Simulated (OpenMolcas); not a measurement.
# BSiH2ClO (SMILES ClB1O[SiH2]1): levels of theory compared

We compute a comparison of 6 runs (HF/STO-3G, SVWN/MINI, B3LYP/6-31G*, B2PLYP/def2-SVP, BLYP/def2-SVP) of BSiH2ClO. 

The results are computed with OpenMolcas 26.06.

12 further runs of the same task are left out: 2 that didn't finish, 10 set aside as unsound or not needed.

## Step 1: The system as given

BSiH2ClO has 6 atoms, charge 0, and is taken as a singlet. As SMILES, `ClB1O[SiH2]1`. The coordinates come from a GFN2-xTB relaxation.

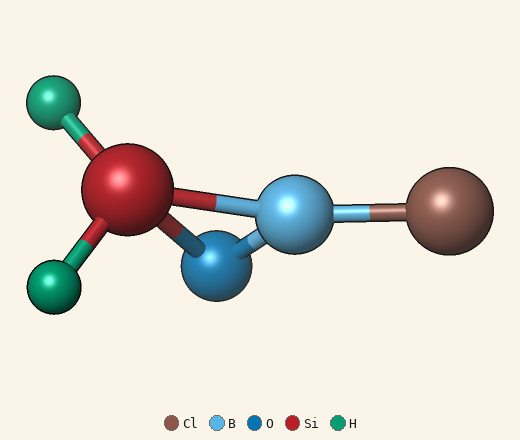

The structure, seen from a chosen angle (chlorine brown, boron blue, oxygen blue, silicon red, hydrogen teal).

## Step 2: Energy and forces at HF/STO-3G (run 1)

Input file run.input:

```
&gateway
  baslib = $CurrDir
  coord
  6
  angstrom
  Cl      -0.120440      -2.687650       0.477090
  B       -0.103780      -1.026170       0.157570
  O       -1.017470      -0.199200      -0.342820
  Si       0.450510       0.776260       0.016880
  H        0.808540       1.356590      -1.269930
  H       -0.017360       1.780180       0.961210
  basis = STO-3G
  group = NoSym

&seward

&scf
  thresholds = 1e-10 1e-07 1e-07 1e-05
  prorbitals = 1 1

&alaska
```

The basis set STO-3G is read from a file made from the Basis Set Exchange's data (not shown).

Started as:

```sh
export MOLCAS_MEM=1860
pymolcas run.input > run.log
```

What it wrote:

```text
--- Start Module: gateway ---
[...]
--- Stop Module: gateway /rc=_RC_ALL_IS_WELL_ ---
[...]
      Basis functions           30
[...]
--- Start Module: scf ---
[...]
       Convergence after  16 Iterations
[...]
::    Total SCF energy                               -839.6012276010
[...]
      Total spin, S                                     0.0000000000
[...]
      Total electronic charge=   46.000000
      Total            charge=   -0.000000
[...]
      Dipole Moment (debye):
      Origin of the operator (angstrom)=   -0.0895   -0.9089    0.1424
                   X=  1.8020E+00               Y=  2.4284E+00               Z=  1.9329E-01           Total=  3.0301E+00
      Quadrupole Moment (debye*angstrom):
[...]
--- Stop Module: scf /rc=_RC_ALL_IS_WELL_ ---
--- Start Module: alaska ---
[...]
 *              Molecular gradients               *
 **************************************************
  Irreducible representation: a
 ------------------------------------------------------------------------------------------
                              X                       Y                       Z
 ------------------------------------------------------------------------------------------
  CL1              -5.37029518239940E-03    5.04724036848891E-02   -1.17935474498392E-02
  B2                1.98387563239013E-02   -8.67196373615169E-02    2.42839100509253E-02
  O3               -3.29343743724131E-02    1.07960548513937E-02   -1.45176055241016E-02
  SI4               3.40593637148725E-02    9.45322373102009E-03    1.11452065651285E-02
  H5               -2.81746948001005E-03    5.56002664619148E-03   -1.83119269906324E-02
  H6               -1.27759810039043E-02    1.04379284480478E-02    9.19396334852030E-03
 ------------------------------------------------------------------------------------------
[...]
```

Wall time 1.8 s (1 thread of Arm Neoverse V2, shared host); peak memory 0.37 GiB.

## Step 3: Energy and gradient at SVWN/MINI (RICD fitting) (run 2)

Input file mol.input:

```
&GATEWAY
BasLib
$CurrDir
Coord
6
angstrom
Cl      -0.120440      -2.687650       0.477090
B       -0.103780      -1.026170       0.157570
O       -1.017470      -0.199200      -0.342820
Si       0.450510       0.776260       0.016880
H        0.808540       1.356590      -1.269930
H       -0.017360       1.780180       0.961210
Basis
MINI
Group
NoSym
RICD
&SEWARD
&SCF
KSDFT
SVWN
PrOrbitals
1 2
&ALASKA
```

The basis set MINI is read from a file made from the Basis Set Exchange's data (not shown).

Started as:

```sh
export MOLCAS_MEM=1860
pymolcas mol.input > mol.log
```

What it wrote:

```text
--- Start Module: gateway ---
[...]
--- Stop Module: gateway /rc=_RC_ALL_IS_WELL_ ---
[...]
      Basis functions           30
[...]
--- Start Module: scf ---
[...]
       Convergence after  14 Iterations
[...]
::    Total KS-DFT energy                            -843.8763746948
[...]
      Total spin, S                                     0.0000000000
[...]
      Total electronic charge=   46.000000
      Total            charge=   -0.000000
[...]
      Dipole Moment (debye):
      Origin of the operator (angstrom)=   -0.0895   -0.9089    0.1424
                   X=  8.8492E-01               Y=  9.4341E-01               Z=  1.4430E-01           Total=  1.3015E+00
      Quadrupole Moment (debye*angstrom):
[...]
--- Stop Module: scf /rc=_RC_ALL_IS_WELL_ ---
[...]
--- Start Module: alaska ---
[...]
 *              Molecular gradients               *
 **************************************************
  Irreducible representation: a
 ------------------------------------------------------------------------------------------
                              X                       Y                       Z
 ------------------------------------------------------------------------------------------
  CL1              -3.84585935092785E-03    1.02994578298238E-01   -2.15243845637674E-02
  B2               -3.26577885155133E-02    7.61998476831327E-03   -1.34020560225592E-02
  O3                8.62034367569340E-02   -2.88558218068453E-02    3.76290937510921E-02
  SI4              -4.43314468515830E-02   -1.10920853215291E-03   -1.57231257629977E-02
  H5               -2.28096972393140E-02   -2.99010082643738E-02    6.06161953133837E-02
  H6                1.74413552003965E-02   -5.07485244631574E-02   -4.75957227151573E-02
 ------------------------------------------------------------------------------------------
[...]
```

It took 2.9 s on 1 thread of Arm Neoverse V2, shared host.

Runs 3 to 5 aren't shown in full; the table further down has their settings and results.

## Step 4: Energy and forces at BLYP/def2-SVP (run 6)

Input file coord.xyz:

```xyz
6

Cl    -0.120440    -2.687650     0.477090
B     -0.103780    -1.026170     0.157570
O     -1.017470    -0.199200    -0.342820
Si     0.450510     0.776260     0.016880
H      0.808540     1.356590    -1.269930
H     -0.017360     1.780180     0.961210
```

Input file test.inp:

```
* BClH2OSi Kohn-Sham DFT
&GATEWAY
BasLib=$CurrDir
Coord=coord.xyz
Basis=def2-SVP
Group=NoSym
&SEWARD
GridInput
Grid=UltraFine
End of Grid
&SCF
KSDFT=BLYP
Thresholds=1e-10 1e-07 1e-07 1e-05
PrOrbitals=1 1
&ALASKA
```

The basis set def2-SVP is read from a file made from the Basis Set Exchange's data (not shown).

Started as:

```sh
export MOLCAS_MEM=1860
pymolcas test.inp > test.log
```

What it wrote:

```text
--- Start Module: gateway ---
[...]
--- Stop Module: gateway /rc=_RC_ALL_IS_WELL_ ---
[...]
      Basis functions           74
[...]
--- Start Module: scf ---
[...]
       Convergence after  17 Iterations
[...]
::    Total KS-DFT energy                            -850.6788103895
[...]
      Total spin, S                                     0.0000000000
[...]
      Total electronic charge=   46.000000
      Total            charge=   -0.000000
[...]
      Dipole Moment (debye):
      Origin of the operator (angstrom)=   -0.0895   -0.9089    0.1424
                   X=  1.2337E+00               Y=  6.2211E-01               Z=  3.3826E-01           Total=  1.4225E+00
      Quadrupole Moment (debye*angstrom):
[...]
--- Stop Module: scf /rc=_RC_ALL_IS_WELL_ ---
[...]
--- Start Module: alaska ---
[...]
 *              Molecular gradients               *
 **************************************************
  Irreducible representation: a
 ------------------------------------------------------------------------------------------
                              X                       Y                       Z
 ------------------------------------------------------------------------------------------
  CL1              -1.28712616462889E-03    3.04875097743746E-02   -6.37568709055891E-03
  B2                2.44663280488666E-03   -7.77390788542220E-03    2.48079827085146E-03
  O3                1.17954609991706E-02    5.88482875106688E-03    3.18427541349919E-03
  SI4              -1.62348981090332E-03   -6.35760174114886E-03    9.36258616167418E-04
  H5               -9.80562375367389E-03   -8.89791284786967E-03    1.08849100798318E-02
  H6               -1.52585407489236E-03   -1.33429160509788E-02   -1.11105552897932E-02
 ------------------------------------------------------------------------------------------
[...]
```

Run time: 17 s. Hardware: 1 thread of Arm Neoverse V2, shared host; peak memory 0.43 GiB.

## Step 5: Overview of the runs

```
run                               level  integral approximation  SCF convergence threshold  energy (Eh)  dipole moment (D)  HOMO energy (eV)  LUMO energy (eV)  wall time
  1                           HF/STO-3G                    none                      1e-10  -839.601228               3.03             -7.61              7.11      1.8 s
  2            SVWN/MINI (RICD fitting)                    RICD                          –  -843.876375               1.30             -8.43             -4.20      2.9 s
  3  B3LYP/6-31G* (spherical functions)                    none                      1e-10  -851.016229               1.88             -7.18             -1.47       19 s
  4  B3LYP/6-31G* (Cartesian functions)                    none                      1e-10  -851.022764               1.88             -7.18             -1.47       20 s
  5                     B2PLYP/def2-SVP                    none                      1e-10  -850.343670               2.07             -8.43              0.01       13 s
  6                       BLYP/def2-SVP                    none                      1e-10  -850.678810               1.42             -6.03             -1.84       17 s
```

## Step 6: Results

```
                       quantity          value
            run 6: total energy  -850.67881 Eh
           run 6: dipole moment         1.42 D
             run 6: HOMO energy       -6.03 eV
             run 6: LUMO energy       -1.84 eV
           run 6: HOMO–LUMO gap        4.19 eV
run 6: largest force on an atom     1.603 eV/Å
```

What this shows: The dipole moment (its size) runs from 1.30 D (SVWN/MINI) to 3.03 D (HF/STO-3G). The two ends differ in method and basis. The HOMO–LUMO gap runs from 4.19 eV (BLYP/def2-SVP) to 14.72 eV (HF/STO-3G). For B2PLYP the log adds the whole second-order term; the table takes 0.27 of it, as the functional is defined. Totals of different functionals can't be ranked against each other. In runs 1, 2 the basis is minimal, so the values are rough. All runs together took 73 s, the longest 20 s.
